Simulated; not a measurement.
# TaN/AlN/RuAl: conductance against the thickness of the layer, part 5 of 7

Wanted: T(E), the conductance and its decay constant for TaN/AlN/RuAl. The lower electrode is TaN rock salt(001), the upper one RuAl B2(001); the barrier is AlN zinc blende(001) (N and Al faces). In the first transport cell, after relaxation, the nearest pair of electrode and barrier is Ta–N at 2.21 Å, at a slant, at the lower face and Al–Al at 2.85 Å, at a slant, at the upper one. All share a net of side 3.118 Å, which strains the lower electrode by -0.2 %, the upper one by +3.9 % and the barrier by +0.2 %, against typed lattice constants near PBE's. The first steps treat the bulk electrodes alone.

PBE DFT, plane waves, PAW files (the session's first sound run).

So far, transmission at the Fermi level (a spin, zone mean): step 5 (the open system: T(E)) 5.0e-4; step 6 (43 atoms, atomic planes in the barrier 4, gap between the …) 0.0204; step 7 (45 atoms, atomic planes in the barrier 6, gap between the …) 0.00884. Also channels of the lower lead: step 5 1.94.

**8. Conductance, 47 atoms**

Level of this step: PBE DFT, plane waves, PAW files; ballistic transmission by layer matching between semi-infinite leads.

System of this step: TaN/AlN/RuAl. The cell holds 47 atoms: 16 N, 12 Ta, 12 Al and 7 Ru. Cell: a = 3.118 Å, b = 3.118 Å, c = 69.899 Å, α = 90.0°, β = 90.0°, γ = 90.0°. Regions: left electrode, 24 atoms (12 N and 12 Ta); barrier, 8 atoms (4 N and 4 Al); right electrode, 15 atoms (8 Al and 7 Ru). Vacuum lies along c.

Barrier layers are added or taken out in the middle, and the relaxed faces stay.

input.yaml

```yaml
crystal:
  lattice:
    - [3.118, 0.0, 0.0]
    - [0.0, 3.118, 0.0]
    - [0.0, 0.0, 69.8987854963]
  atoms:
    - { symbol: "N", position: [0.5, 0.5, 0.1001448015] }
    - { symbol: Ta, position: [0.0, 0.0, 0.1001448015] }
    - { symbol: "N", position: [0.0, 0.0, 0.1317746462] }
    - { symbol: Ta, position: [0.5, 0.5, 0.1317746462] }
    - { symbol: "N", position: [0.5, 0.5, 0.1634044909] }
    - { symbol: Ta, position: [0.0, 0.0, 0.1634044909] }
    - { symbol: "N", position: [0.0, 0.0, 0.1950343355] }
    - { symbol: Ta, position: [0.5, 0.5, 0.1950343355] }
    - { symbol: "N", position: [0.5, 0.5, 0.2266641802] }
    - { symbol: Ta, position: [0.0, 0.0, 0.2266641802] }
    - { symbol: "N", position: [0.0, 0.0, 0.2582940249] }
    - { symbol: Ta, position: [0.5, 0.5, 0.2582940249] }
    - { symbol: "N", position: [0.5, 0.5, 0.2899238696] }
    - { symbol: Ta, position: [0.0, 0.0, 0.2899238696] }
    - { symbol: "N", position: [0.0, 0.0, 0.3215537143] }
    - { symbol: Ta, position: [0.5, 0.5, 0.3215537143] }
    - { symbol: "N", position: [0.5, 0.5, 0.3531835589] }
    - { symbol: Ta, position: [0.0, 0.0, 0.3531835589] }
    - { symbol: "N", position: [0.0, 0.0, 0.3848134036] }
    - { symbol: Ta, position: [0.5, 0.5, 0.3848134036] }
    - { symbol: "N", position: [0.5, 0.5, 0.4164432483] }
    - { symbol: Ta, position: [0.0, 0.0, 0.4164432483] }
    - { symbol: "N", position: [0.0, 0.0, 0.4446698744] }
    - { symbol: Ta, position: [0.5, 0.5, 0.4530261403] }
    - { symbol: "N", position: [0.5, 0.0, 0.4754605277] }
    - { symbol: Al, position: [0.5, 0.5, 0.4920373292] }
    - { symbol: "N", position: [0.0, 0.5, 0.5078540579] }
    - { symbol: Al, position: [0.0, 0.0, 0.5234551914] }
    - { symbol: "N", position: [0.5, 0.0, 0.5392891099] }
    - { symbol: Al, position: [0.5, 0.5, 0.5549314065] }
    - { symbol: "N", position: [0.0, 0.5, 0.5706245715] }
    - { symbol: Al, position: [0.0, 0.0, 0.5869670503] }
    - { symbol: Al, position: [0.5, 0.5, 0.6127051921] }
    - { symbol: Ru, position: [0.0, 0.0, 0.6290975407] }
    - { symbol: Al, position: [0.5, 0.5, 0.6499250528] }
    - { symbol: Ru, position: [0.0, 0.0, 0.6707525649] }
    - { symbol: Al, position: [0.5, 0.5, 0.6915800771] }
    - { symbol: Ru, position: [0.0, 0.0, 0.7124075892] }
    - { symbol: Al, position: [0.5, 0.5, 0.7332351014] }
    - { symbol: Ru, position: [0.0, 0.0, 0.7540626135] }
    - { symbol: Al, position: [0.5, 0.5, 0.7748901256] }
    - { symbol: Ru, position: [0.0, 0.0, 0.7957176378] }
    - { symbol: Al, position: [0.5, 0.5, 0.8165451499] }
    - { symbol: Ru, position: [0.0, 0.0, 0.8373726621] }
    - { symbol: Al, position: [0.5, 0.5, 0.8582001742] }
    - { symbol: Ru, position: [0.0, 0.0, 0.8790276863] }
    - { symbol: Al, position: [0.5, 0.5, 0.8998551985] }
kpoints:
  mp_grid: { grid: [10, 10, 1] }
scf:
  occupations: { method: fermi_dirac, width: 0.1 }
  max_iter: 150
hamiltonian:
  xc: pbe
output:
  transmission:
    kmesh: [26, 26]
    e_range: [-0.26, 0.27]
    de: 0.0375
    leads: [[10, 12], [39, 41]]
```

The run is started by

```
$ dft run input.yaml --threads 4 --pin off --max-ram 12288MiB --backend cpu --events-out ev --progress --plain --runs-dir out
```

Numbers of over 12 decimals in the logs are rounded to 6 here.

The program printed:

```text
[...]
Crystal: 47 atoms, lattice volume = 679.551 Å³
Basis set: ecut = 420 eV, 13385 PW (Γ)
Bands: 239, of which v1, the nominal top of the filled ones, is band 192 counted from 1 (191 counted from 0)
Symmetry: 4 space group operations
[...]
k-points: 36 of 100
[...]
channels       : 1.804734e0 a spin
[...]
slowest decay  : 0.0035 /Å at (0.4231, 0.3462)
[...]
filled         : 37.4 meV over the level at which it is neutral
    channels       : 1.579882e0 a spin
[...]
slowest decay  : 0.0944 /Å at (0.1923, 0.1923)
  junction   : crystal 0 to crystal 1, 18.46 to 51.22 Å
    transmission   : 1.587083e-3 a spin
[...]
resistance     : 1.3463e0 Ω µm² beyond half of each lead's own
[key lines of the parts left out:]
SCF converged after 11 iterations
Free energy (F): -172967.203640 eV
Fermi energy:    13.295811 eV
```

Wall time 15 min (4 threads of Arm Neoverse V2, shared host); peak memory 5.9 GiB.

One spin. Table of transmission, zone mean by energy, zero at the Fermi level:

| energy (eV) | transmission, zone mean |
| --- | --- |
| -0.260 | 9.6e-4 |
| -0.223 | 7.5e-4 |
| -0.185 | 0.00286 |
| -0.147 | 4.9e-4 |
| -0.110 | 4.0e-4 |
| -0.072 | 4.4e-4 |
| -0.035 | 5.1e-4 |
| 0.003 | 0.00159 |
| 0.040 | 0.00114 |
| 0.077 | 6.8e-4 |
| 0.115 | 8.5e-4 |
| 0.152 | 6.6e-4 |
| 0.190 | 6.8e-4 |
| 0.228 | 6.4e-4 |
| 0.265 | 3.9e-4 |

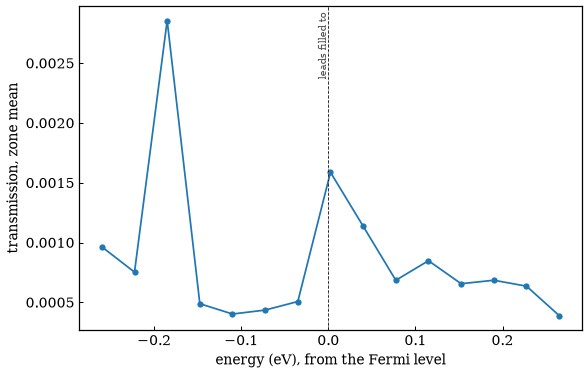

Transmission, zone mean, plotted against energy.

G = 7.4e11 S/m² (1/G = 1.35 Ω µm²), 0.18 times the step before of this kind. The largest error estimate is 47 %, from the mesh across the current. In the worse lead the potential repeats within 9.2 meV, which the program lets pass, though it still puts 21 % of error on the junction's conductance through them.

**9. Conductance, 49 atoms**

System of this step: TaN/AlN/RuAl. The cell holds 49 atoms: 17 N, 12 Ta, 13 Al and 7 Ru. Cell: a = 3.118 Å, b = 3.118 Å, c = 72.099 Å, α = 90.0°, β = 90.0°, γ = 90.0°. Regions: left electrode, 24 atoms (12 N and 12 Ta); barrier, 10 atoms (5 N and 5 Al); right electrode, 15 atoms (8 Al and 7 Ru). Vacuum lies along c.

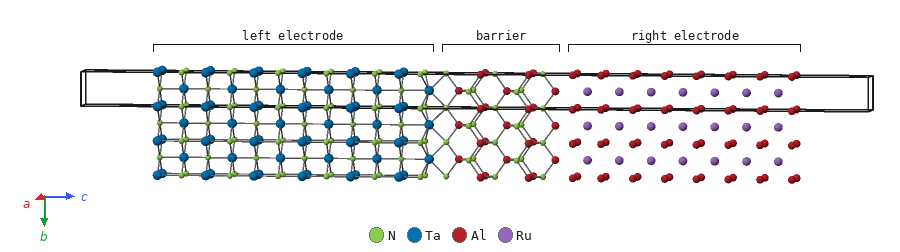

The cell of this step (nitrogen green, tantalum blue, aluminium red, ruthenium purple). 1×3×1 cells are drawn. Some periodic images of atoms are drawn too.

Barrier layers are added or taken out in the middle, and the relaxed faces stay.

input.yaml

```yaml
crystal:
  lattice:
    - [3.118, 0.0, 0.0]
    - [0.0, 3.118, 0.0]
    - [0.0, 0.0, 72.0989347071]
  atoms:
    - { symbol: "N", position: [0.5, 0.5, 0.0970888131] }
    - { symbol: Ta, position: [0.0, 0.0, 0.0970888131] }
    - { symbol: "N", position: [0.0, 0.0, 0.1277534511] }
    - { symbol: Ta, position: [0.5, 0.5, 0.1277534511] }
    - { symbol: "N", position: [0.5, 0.5, 0.158418089] }
    - { symbol: Ta, position: [0.0, 0.0, 0.158418089] }
    - { symbol: "N", position: [0.0, 0.0, 0.189082727] }
    - { symbol: Ta, position: [0.5, 0.5, 0.189082727] }
    - { symbol: "N", position: [0.5, 0.5, 0.2197473649] }
    - { symbol: Ta, position: [0.0, 0.0, 0.2197473649] }
    - { symbol: "N", position: [0.0, 0.0, 0.2504120028] }
    - { symbol: Ta, position: [0.5, 0.5, 0.2504120028] }
    - { symbol: "N", position: [0.5, 0.5, 0.2810766408] }
    - { symbol: Ta, position: [0.0, 0.0, 0.2810766408] }
    - { symbol: "N", position: [0.0, 0.0, 0.3117412787] }
    - { symbol: Ta, position: [0.5, 0.5, 0.3117412787] }
    - { symbol: "N", position: [0.5, 0.5, 0.3424059166] }
    - { symbol: Ta, position: [0.0, 0.0, 0.3424059166] }
    - { symbol: "N", position: [0.0, 0.0, 0.3730705546] }
    - { symbol: Ta, position: [0.5, 0.5, 0.3730705546] }
    - { symbol: "N", position: [0.5, 0.5, 0.4037351925] }
    - { symbol: Ta, position: [0.0, 0.0, 0.4037351925] }
    - { symbol: "N", position: [0.0, 0.0, 0.4311004635] }
    - { symbol: Ta, position: [0.5, 0.5, 0.4392017321] }
    - { symbol: "N", position: [0.5, 0.0, 0.4609515185] }
    - { symbol: Al, position: [0.5, 0.5, 0.4770224674] }
    - { symbol: "N", position: [0.0, 0.5, 0.4923565376] }
    - { symbol: Al, position: [0.0, 0.0, 0.5074815916] }
    - { symbol: "N", position: [0.5, 0.0, 0.5228323271] }
    - { symbol: Al, position: [0.5, 0.5, 0.5379972881] }
    - { symbol: "N", position: [0.0, 0.5, 0.5533480236] }
    - { symbol: Al, position: [0.0, 0.0, 0.5685129847] }
    - { symbol: "N", position: [0.5, 0.0, 0.5837272617] }
    - { symbol: Al, position: [0.5, 0.5, 0.5995710384] }
    - { symbol: Al, position: [0.0, 0.0, 0.624523763] }
    - { symbol: Ru, position: [0.5, 0.5, 0.6404158876] }
    - { symbol: Al, position: [0.0, 0.0, 0.6606078337] }
    - { symbol: Ru, position: [0.5, 0.5, 0.6807997798] }
    - { symbol: Al, position: [0.0, 0.0, 0.7009917259] }
    - { symbol: Ru, position: [0.5, 0.5, 0.721183672] }
    - { symbol: Al, position: [0.0, 0.0, 0.7413756181] }
    - { symbol: Ru, position: [0.5, 0.5, 0.7615675642] }
    - { symbol: Al, position: [0.0, 0.0, 0.7817595103] }
    - { symbol: Ru, position: [0.5, 0.5, 0.8019514564] }
    - { symbol: Al, position: [0.0, 0.0, 0.8221434025] }
    - { symbol: Ru, position: [0.5, 0.5, 0.8423353486] }
    - { symbol: Al, position: [0.0, 0.0, 0.8625272947] }
    - { symbol: Ru, position: [0.5, 0.5, 0.8827192408] }
    - { symbol: Al, position: [0.0, 0.0, 0.9029111869] }
kpoints:
  mp_grid: { grid: [10, 10, 1] }
scf:
  occupations: { method: fermi_dirac, width: 0.1 }
  max_iter: 150
hamiltonian:
  xc: pbe
output:
  transmission:
    kmesh: [26, 26]
    e_range: [-0.26, 0.27]
    de: 0.0375
    leads: [[10, 12], [41, 43]]
```

The program printed:

```text
Engine: dft, aarch64-unknown-linux-gnu
Pseudopotentials: kind: paw
Pseudopotential: N, paw, valence charge 5, recommended cutoff 420 eV (normal), N.paw
Pseudopotential: Ta, paw, valence charge 13, recommended cutoff 420 eV (normal), Ta.paw
Pseudopotential: Al, paw, valence charge 3, recommended cutoff 420 eV (normal), Al.paw
Pseudopotential: Ru, paw, valence charge 16, recommended cutoff 420 eV (normal), Ru.paw
Functional definition: PBE
  parameter kappa = 0.804
  parameter beta = 0.066725
  exchange = pbe_x(kappa = kappa, mu = beta*pi^2/3)
  correlation = pbe_c(beta = beta)
Crystal: 49 atoms, lattice volume = 700.940 Å³
Basis set: ecut = 420 eV, 13785 PW (Γ)
Bands: 245, of which v1, the nominal top of the filled ones, is band 196 counted from 1 (195 counted from 0)
Symmetry: 4 space group operations
Space group: Pmm2 (ITA 25), of the structure as read, at distance tolerance 8.9e-5 Å
k-points: 36 of 100
Non-local potential: N, projectors of the file, l = 0: 2, l = 1: 2, l = 2: 1
Non-local potential: Ta, projectors of the file, l = 0: 3, l = 1: 2, l = 2: 2, l = 3: 1
Non-local potential: Al, projectors of the file, l = 0: 2, l = 1: 2, l = 2: 1
Non-local potential: Ru, projectors of the file, l = 0: 3, l = 1: 2, l = 2: 2, l = 3: 1
PAW form: soft (Blöchl's): semilocal exchange-correlation on the pseudo side does not see the compensation charge
PAW one-centre angular grid: N, 110 points (default); XC on 64 Gauss nodes
PAW one-centre angular grid: Ta, 590 points (default); XC on 64 Gauss nodes
PAW one-centre angular grid: Al, 110 points (default); XC on 64 Gauss nodes
PAW one-centre angular grid: Ru, 590 points (default); XC on 64 Gauss nodes
Initial density: superposition of atomic densities (neutral atoms: chi_scale 0, normalization atom), corrected by the library's trained network
Initial wavefunctions: pseudopotential atomic-orbital guess
Functional: x = pbe(κ = 0.804, μ = 0.219515), c = pbe(β = 0.066725)
SCF iter   1: F=—  HF=-173891.505732 eV  |F-HF|=—  |Δ(HF+E_count)|=         —  Δρ=6.33e-3  dr2=1.77e1  ethr=1.77e-3  ⟨swp⟩=8.7  Hψ=40859  notcnv=0  defer=74
preconditioner: auto → LDOS  [metal: Δε(μ)=0.001 eV  Ē_g=8.122 eV  σ=0.100 eV  W_gap=0.00  n_scr=188 (ndim 8)  ℏωp=21.7 eV  f_vac=0.150  D(μ)=22.15/eV (n_scr^D=170)  β→1.0]
SCF iter   2: F=—  HF=-173891.425800 eV  |F-HF|=—  |Δ(HF+E_count)|=   7.99e-2  Δρ=2.34e-3  dr2=5.21e-1  ethr=1.77e-3  ⟨swp⟩=2.6  Hψ=10547  notcnv=0  defer=98
SCF iter   3: F=—  HF=-173891.435961 eV  |F-HF|=—  |Δ(HF+E_count)|=   1.02e-2  Δρ=2.52e-3  dr2=1.22e-1  ethr=1.33e-4  ⟨swp⟩=3.3  Hψ=18662  notcnv=0  defer=115
SCF iter   4: F=—  HF=-173891.414027 eV  |F-HF|=—  |Δ(HF+E_count)|=   2.19e-2  Δρ=8.38e-4  dr2=1.05e-2  ethr=3.11e-5  ⟨swp⟩=2.9  Hψ=14632  notcnv=0  defer=94
SCF iter   5: F=—  HF=-173891.412819 eV  |F-HF|=—  |Δ(HF+E_count)|=   1.21e-3  Δρ=2.00e-4  dr2=1.41e-3  ethr=2.67e-6  ⟨swp⟩=3.0  Hψ=14778  notcnv=0  defer=89
SCF iter   6: F=—  HF=-173891.412729 eV  |F-HF|=—  |Δ(HF+E_count)|=   8.97e-5  Δρ=7.53e-5  dr2=2.90e-4  ethr=3.60e-7  ⟨swp⟩=2.4  Hψ=12369  notcnv=0  defer=89
SCF iter   7: F=—  HF=-173891.412726 eV  |F-HF|=—  |Δ(HF+E_count)|=   3.22e-6  Δρ=3.33e-5  dr2=5.09e-5  ethr=7.39e-8  ⟨swp⟩=2.2  Hψ=11808  notcnv=0  defer=89
SCF iter   8: F=—  HF=-173891.413948 eV  |F-HF|=—  |Δ(HF+E_count)|=   1.22e-3  Δρ=1.23e-5  dr2=3.73e-6  ethr=1.30e-8  ⟨swp⟩=2.1  Hψ=12220  notcnv=0  defer=90
SCF iter   9: F=—  HF=-173891.413948 eV  |F-HF|=—  |Δ(HF+E_count)|=   6.29e-7  Δρ=6.54e-6  dr2=8.12e-7  ethr=9.53e-10  ⟨swp⟩=2.8  Hψ=13828  notcnv=0  defer=90
SCF iter  10: F=—  HF=-173891.413948 eV  |F-HF|=—  |Δ(HF+E_count)|=   1.22e-8  Δρ=2.74e-6  dr2=3.41e-7  ethr=2.07e-10  ⟨swp⟩=2.7  Hψ=13654  notcnv=0  defer=90
SCF iter  11: F=—  HF=-173891.413948 eV  |F-HF|=—  |Δ(HF+E_count)|=   1.78e-8  Δρ=1.44e-6  dr2=1.44e-7  ethr=8.71e-11  ⟨swp⟩=2.2  Hψ=12678  notcnv=0  defer=90
SCF iter  12: F=-173891.413948 eV  HF=-173891.413948 eV  |F-HF|=3.32e-8  |Δ(HF+E_count)|=   6.64e-9  Δρ=9.33e-7  dr2=3.79e-8  ethr=2.55e-11  ⟨swp⟩=14.7  Hψ=22727  notcnv=0
SCF 1 converged in 12 iterations: F = -173891.413948 eV  dr2 = 3.79e-8
[...]
transmission: 1255 of 12544 steps passed
transmission: 2509 of 12544 steps passed
[...]
transmission: 8781 of 12544 steps passed
WARN: the run was ended behind the SCF: a stop after 9536 completed steps of the transmission. The result of record stands; what else was asked for is given out only as far as it was finished by then, or is formed of that. The run will not end as completed
SCF converged after 12 iterations
Free energy (F): -173891.413948 eV
Harris-Foulkes:  -173891.413948 eV  (|F-HF|=3.32e-8)
Internal energy: -173890.672215 eV  (E = F + TS)
E sigma→0 (E₀):  -173891.043082 eV
Entropy (-TS):   -0.741733 eV (-15.137 meV/atom)
Fermi energy:    13.167096 eV
--- Per-component energies (eV) ---
  E_band       = -3321.119389
  E_kinetic    = 10585.112337
  E_local      = -531610.692060  (includes V_loc(G=0)·N_el)
  E_nonlocal   = 3484.269996
  E_hartree    = 261672.466375
  E_xc         = -5517.195545
  E_vxc        = -5830.515481  (∫ρ·V_xc dr)
  E_paw        = -133233.876667  (= ΣΔE_a)
  E_vpaw       = -3294.194743  (= ΣTr[D̂ρ^β])
  E_aug_tail   = 0.001316  (compensation charges beyond the density's cutoff)
  E_ewald      = 220729.242032
  E_smearing   = -0.741733  (= −TS)
  E_closure    = -0.000000  (closes the sum)
  Σ components = -173891.413948   (vs F -173891.413948, Δ=0.00e0)
--- Band table (eV; the first three rows and the last of 36) ---
  k-point 0: bands = [... 192 lower, 12.4986, 12.5984, 12.5985, 12.6956, 12.9416, 12.9430, 12.9713, 12.9831, ... 45 higher]
  k-point 1: bands = [... 192 lower, 12.4971, 12.5135, 12.5207, 12.7559, 12.7636, 12.7937, 12.8434, 12.9123, ... 45 higher]
  k-point 2: bands = [... 192 lower, 12.3525, 12.3585, 12.4009, 12.4907, 12.5886, 12.5938, 12.6807, 12.6856, ... 45 higher]
  k-point 35: bands = [... 192 lower, 13.7368, 13.8713, 13.8796, 14.0737, 14.1583, 14.1837, 14.2434, 14.2471, ... 45 higher]
Error: SIGTERM received: cancelled by the caller after 9536 completed steps of the transmission, in an analysis behind the self-consistent cycle: that cycle's result was reported, and what else the deck asks for behind it is given out only as far as it was finished by then, or is formed of that: a resume of the run directory makes the rest
```

The job ended after 15 min (4 threads; peak memory 6.2 GiB).

The run was cut off at the time limit after its SCF cycle had converged; no result of it is taken.

The program's message: “Error: SIGTERM received: cancelled by the caller after 9536 completed steps of the transmission, in an analysis behind the self-consistent cycle: that cycle's result was reported, and what else the de …”

[end of part 5 of 7]

[Logs are printed without paths, hosts, clocks, repeated set-up lines and the standing remarks that a program may print on its own settings, such as how far it seeks lower states.]

[Hosts, paths, dates, database ids (printed as entryN), source tags and the programs' standing remarks are cut or masked in the printed files.]
